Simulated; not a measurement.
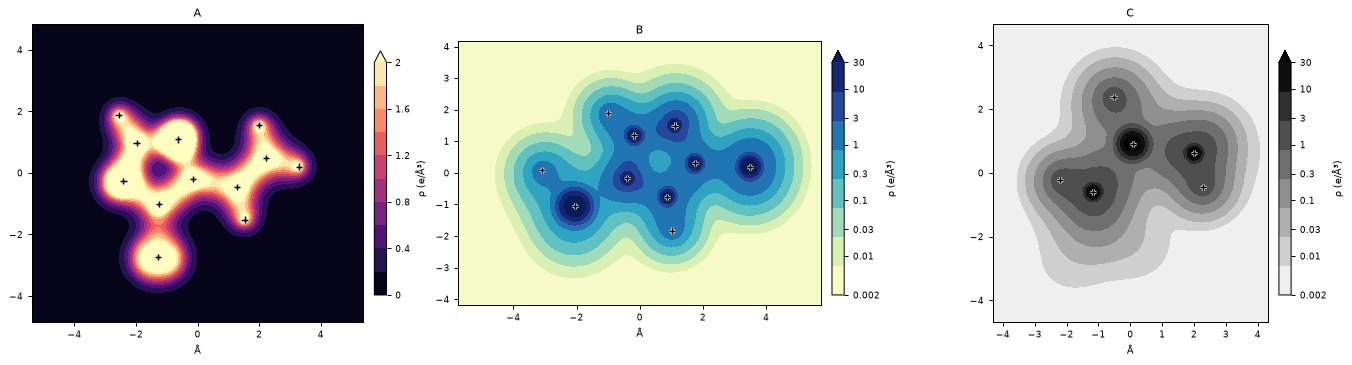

The total electron density of 3 systems, each on a plane through atoms (crosses mark nuclei in the plane).

All numbers below come from isolated molecule in a Gaussian basis; Kohn-Sham density functional theory, functional PBE0.

System 1: C$_{3}$H$_{5}$ClGeN$_{2}$ (SMILES Clc1c[n]([GeH3])cn1), the plane of atoms N6, Ge5 and H9. Geometry: B3LYP/def2-SVP.

```xyz
12

C    -0.2139    1.9173    0.5513
C     0.0339    1.0017   -0.4481
C     0.7724    0.2995    1.5013
Cl   -1.0014    3.4470    0.3719
Ge    1.3033   -1.6489   -0.6175
N     0.6789   -0.0550    0.1768
N     0.2455    1.4761    1.7532
H    -0.1908    1.0217   -1.5112
H     1.9167   -2.4427    0.5429
H     2.3448   -1.2701   -1.6819
H     0.0984   -2.3666   -1.2451
H     1.2406   -0.3494    2.2425
```

System 2: C$_{2}$H$_{11}$AlGe$_{2}$, the plane of atoms C1, Al3 and H9. Geometry: PBE0-D3(BJ)/def2-SVP.

| atom | x (Å) | y (Å) | z (Å) |
| --- | --- | --- | --- |
| C | -2.4520 | -1.6333 | -1.3858 |
| C | 0.3914 | 0.1256 | -0.7820 |
| Al | -1.4795 | 0.0616 | -1.3535 |
| Ge | 0.6007 | -0.4615 | 1.0755 |
| Ge | 1.5466 | -0.9319 | -1.9592 |
| H | -1.8390 | -2.4907 | -1.0658 |
| H | -3.3396 | -1.5906 | -0.7307 |
| H | -2.8326 | -1.8504 | -2.3992 |
| H | -2.1931 | 1.4178 | -1.7926 |
| H | 0.7423 | 1.1718 | -0.8350 |
| H | 0.2143 | -1.9492 | 1.2005 |
| H | 2.0563 | -0.2862 | 1.5562 |
| H | -0.3224 | 0.3546 | 2.0087 |
| H | 3.0312 | -0.7824 | -1.5660 |
| H | 1.3840 | -0.4779 | -3.4275 |
| H | 1.1599 | -2.4222 | -1.8713 |

System 3: C$_{5}$H$_{4}$ClNO (SMILES C=Cc1ocnc1Cl), the molecular plane. Geometry: B3LYP/def2-SVP.

```xyz
12

C    -2.5432    0.8356   -0.9581
C    -1.6518   -0.1443   -1.1804
C    -0.6259   -0.5705   -0.2590
C     0.5478   -0.6020    1.5604
C     0.3559   -1.5355   -0.3119
Cl    0.6780   -2.6158   -1.6106
N     1.0867   -1.5393    0.8473
O    -0.4866    0.0279    0.9673
H    -3.2887    1.0949   -1.7126
H    -2.5511    1.4004   -0.0224
H    -1.6579   -0.6999   -2.1226
H     0.8254   -0.2702    2.5596
```

**Match each panel to its system.**

Panel A is system 3, C$_{5}$H$_{4}$ClNO: the plane holds C, Cl, N, O and H. C–N (1.30 Å): the density is about 2.7 e/Å³ at the midpoint. Panel B is system 1, C$_{3}$H$_{5}$ClGeN$_{2}$: the plane holds C, Cl, Ge, N and H. C–N (1.31 Å): ρ at the midpoint is about 2.6 e/Å³. Panel C is system 2, C$_{2}$H$_{11}$AlGe$_{2}$: the plane holds C, Al and H. C–Al (1.95 Å): ρ is about 0.72 e/Å³ halfway.

Cost: 3 timed runs behind this (inputs of 12 to 16 atoms) needed 20 to 44 s of wall time each, on 2 threads of Intel Xeon at 2.5 GHz (Skylake/Cascade Lake). Launch command: `dft run input.yaml --threads 2 --pin off --max-ram 5220MiB --events-out events.jsonl --progress --plain --runs-dir runs`. The hosts were shared, so the times are rough. The program was a development build.
